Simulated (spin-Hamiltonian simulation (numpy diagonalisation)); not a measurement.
# A muon and two ¹⁹F nuclei

Without an applied field, a muon's spin precesses in the fields of nearby nuclear moments. The curve is computed for a muon at rest with two ¹⁹F nuclei on opposite sides, both 1.18 Å away, averaged over a powder.

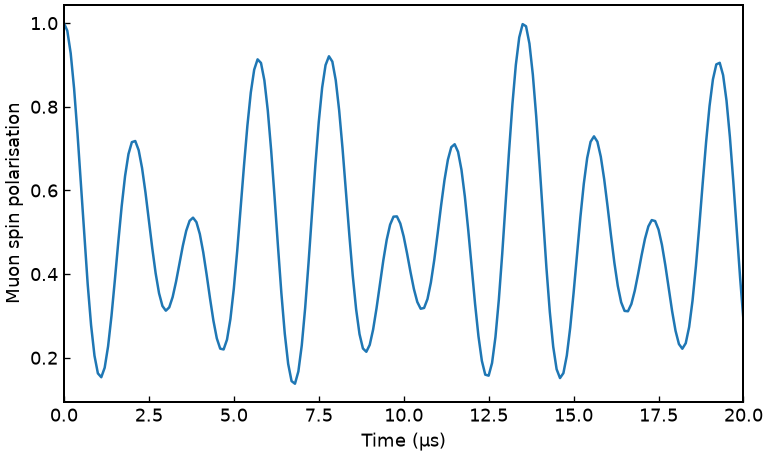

The polarisation first falls to 0.15 at 1.1 µs. The beat pattern contains several frequencies, the strongest near 0.52 and 0.37 MHz. They scale with the dipolar frequency (μ₀/4π) h γ_μ γ_n / r³, 0.217 MHz for the ¹⁹F nuclei, and so with 1/r³: with all distances 1 % longer the oscillation would be about 3 % slower. For this arrangement of nuclei a share of 0.49 doesn't oscillate.
